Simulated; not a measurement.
**H$_{9}$NSi$_{4}$: density, localisation and related maps**

The calculation's input:

```
crystal:
  periodic: [false, false, false]
  atoms:
    - symbol: N
      position_ang: [-0.760324, 1.389345, 0.723421]
    - symbol: Si
      position_ang: [0.103623, 1.770935, 2.195408]
    - symbol: Si
      position_ang: [-2.322502, 2.053493, 0.205271]
    - symbol: Si
      position_ang: [-2.199939, 0.771370, -1.768330]
    - symbol: Si
      position_ang: [-0.221800, 0.305671, -0.574791]
    - symbol: H
      position_ang: [-0.869707, 2.078248, 3.278725]
    - symbol: H
      position_ang: [1.001987, 2.950246, 2.041583]
    - symbol: H
      position_ang: [0.941837, 0.607574, 2.594374]
    - symbol: H
      position_ang: [-3.419439, 1.742644, 1.167668]
    - symbol: H
      position_ang: [-2.299213, 3.537773, 0.044771]
    - symbol: H
      position_ang: [-3.180296, -0.337508, -1.923360]
    - symbol: H
      position_ang: [-2.067076, 1.505823, -3.055753]
    - symbol: H
      position_ang: [-0.012275, -1.092500, -0.098046]
    - symbol: H
      position_ang: [1.060276, 0.742230, -1.203326]
basis:
  gaussian:
    orbitals: def2-SVPD
hamiltonian:
  xc: {name: PBE0}
output:
  forces: true
  orbitals: {seedname: orbitals}
```

Launched as:

```sh
dft run input.yaml --threads 2 --pin off --max-ram 4350MiB --events-out events.jsonl --progress --plain --runs-dir runs
```

Geometry: B3LYP/6-31G*.

All numbers below come from an electronic-structure code, isolated molecule in a Gaussian basis; Kohn-Sham density functional theory, functional PBE0.

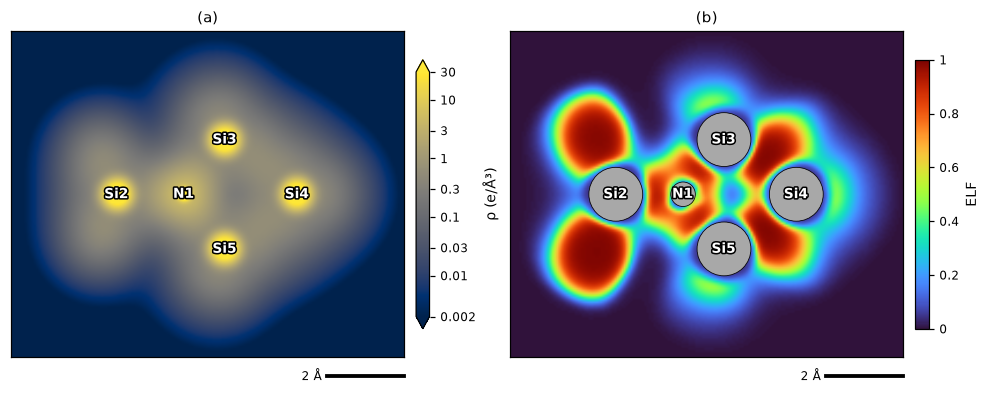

Figure 1. (a) total electron density; (b) electron localisation function on the plane of atoms N1, Si3 and Si4. Grey discs cover the atomic cores in the ELF map.

Q: What do the fields say about this system?

A: Atoms in the plane: N and Si.
Si–N (1.75 Å): ρ at the midpoint is about 1 e/Å³; the ELF peaks at about 0.90 between the atoms: a shared but strongly polarised pair.
Si–Si (2.36 Å): the density is about 0.61 e/Å³ at the midpoint; the ELF peaks at about 1 between the atoms: a shared electron pair.

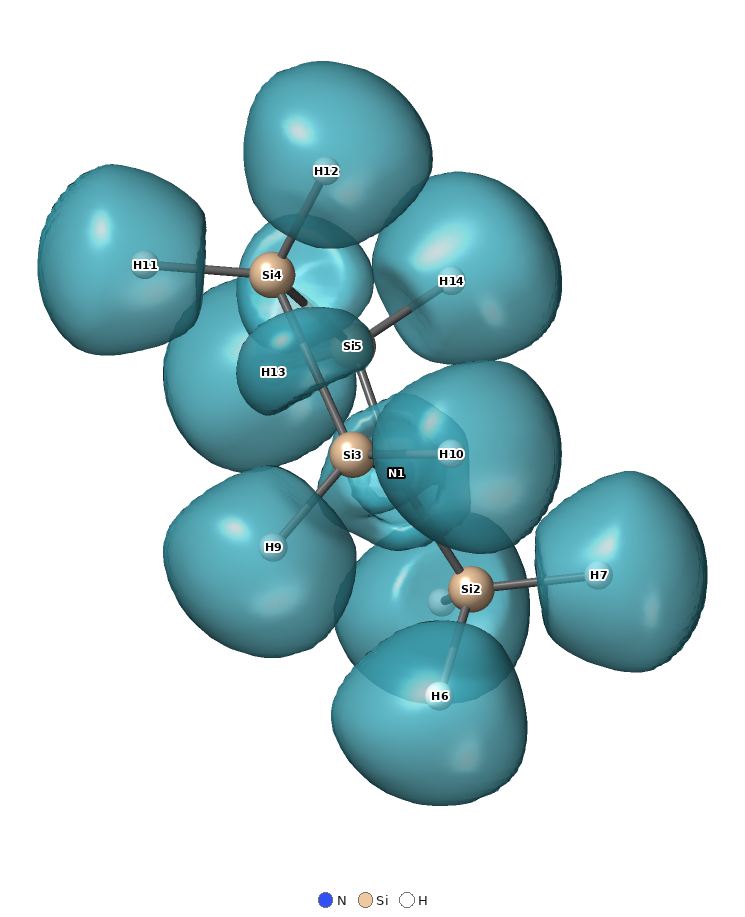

Figure 2. Isosurface of the ELF at 0.8 (cyan), seen at an oblique angle. Core shells and regions of very low density are left out.

Q: Where are the electrons localised?

A: The ELF exceeds this value in two regions between bonded Si–Si atoms (shared pairs), nine regions around hydrogen nuclei and one region on N in which the atom's valence shell and bonds are merged.

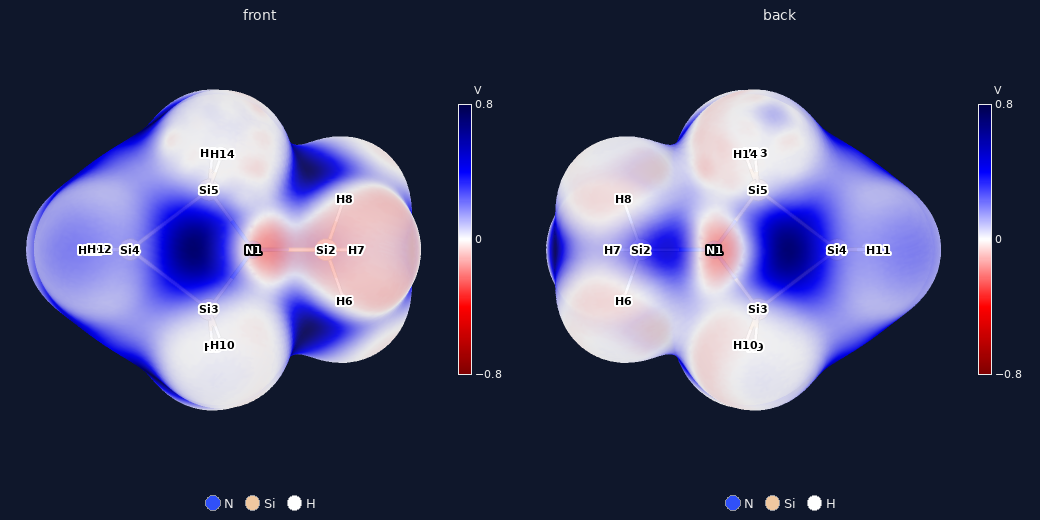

Figure 3. The molecular electrostatic potential painted on the density surface at 0.001 e/bohr³, seen from the front and from behind; the colour scale runs from red (negative) to blue (positive).

Q: Which sites attract a positive test charge, and which a negative one?

A: A positive charge is drawn to the negative regions and a negative charge to the positive ones. The most negative region (about −0.1 V) lies over N1 and H7, the most positive (about +0.8 V) over Si2, Si3, Si4 and Si5.

Q: How polar is the molecule by this calculation?

A: Its dipole moment is 0.52 D.

Timing: the run behind this (14 atoms in its input) took 9 s on 2 threads of Arm Neoverse V2. The host was shared with other jobs. The program was a development build.
